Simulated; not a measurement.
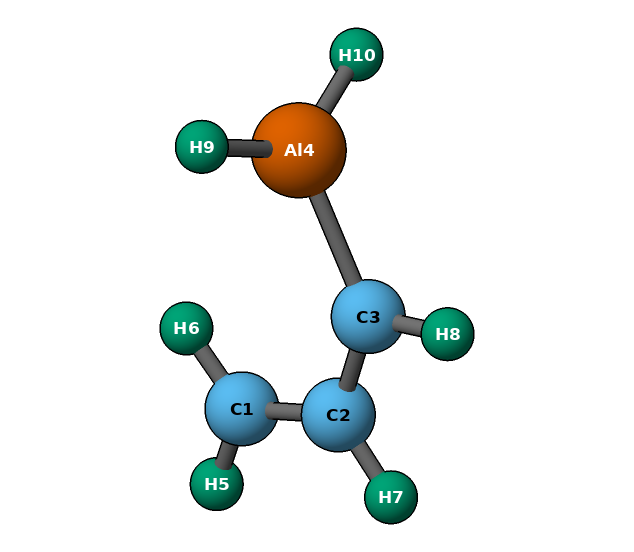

The questions are on Mulliken charges. State: charge +1, singlet. The geometry was computed by an optimisation with PBE0-D4/def2-TZVP. No frequency run is at hand to confirm it as a minimum. Level of theory: RKS PBE0-D4/def2-TZVP.

List the Mulliken charges.

```json
{"atom": "C1", "value (e)": "−0.04"}
{"atom": "C2", "value (e)": "−0.15"}
{"atom": "C3", "value (e)": "−0.06"}
{"atom": "Al4", "value (e)": "0.46"}
{"atom": "H5", "value (e)": "0.22"}
{"atom": "H6", "value (e)": "0.19"}
{"atom": "H7", "value (e)": "0.20"}
{"atom": "H8", "value (e)": "0.20"}
{"atom": "H9", "value (e)": "−0.01"}
{"atom": "H10", "value (e)": "−0.01"}
```

Mulliken values depend strongly on the basis set and can even reverse the polarity of a bond.

Timing: the PBE0-D4/def2-TZVP relaxation behind this (10 atoms in its input) needed 2.1 min on 2 threads of Intel Xeon at 2.3 GHz. The host was shared with other jobs. The program was a development build.
